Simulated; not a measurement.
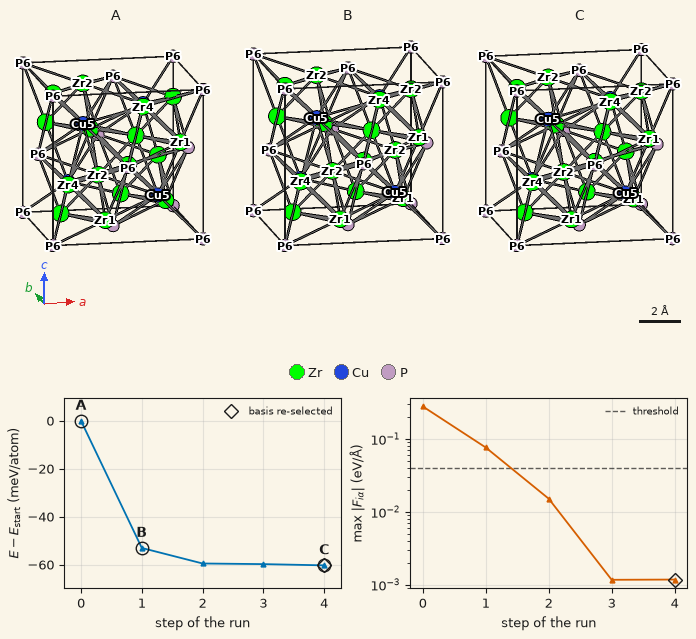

Frames of a relaxation of a crystal of Zr4CuP (built on the HoCdCu4 type) (coarse preliminary run), marked on the history of the run. The picture is a ball-and-stick view of the conventional cell (4 times the calculation's cell), seen slightly off an axis. Lengths and directions refer to the drawn axes.

Case: HoCdCu4 type (F-43m, No. 216).

These are results of DFT PBE, scalar-relativistic, plane waves, PAW, not measurements. Set-up: plane-wave cutoff 420 eV; k-point mesh 4 × 4 × 4; occupations gaussian; smearing width 0.1 eV; no spin polarisation; cell and atoms relaxed; force threshold 0.04 eV/Å; at most 70 steps.

### What happens along the run?

The largest moves relative to the cell, 0.015 Å, are those of Zr atoms. Cu and P stay in place. The drawn cell changes as follows: a = b = c 7.625 → 7.897 Å (+3.6 %); the volume changes by +11.1 %. Near-neighbour distances that change, for instance: Zr–Zr 2.679 → 2.799 Å, Cu–P 3.302 → 3.419 Å, P–Zr 3.159 → 3.275 Å, Cu–Zr 3.163 → 3.273 Å. The space group stays F-43m (No. 216). After 3 accepted moves (4 points after the start) the energy has fallen by 60.3 meV per atom. Largest force component: 0.28 eV/Å at the start, 0.0012 eV/Å at the end. Pressure: 10.01 GPa at the start and 0.05 GPa at the end. At 1 point the geometry stayed and the basis and grid were re-selected for the new cell (energy shift of 0.5 meV per atom at most each time). The run took 24 s on 1 thread of Arm Neoverse V1, on a shared host, peak memory 0.38 GiB. From step 0 to 1: Zr atoms move most (0.02 Å), volume +15.3 %, energy −53.0 meV per atom. From step 1 to 4: volume −3.7 %, energy −7.3 meV per atom.
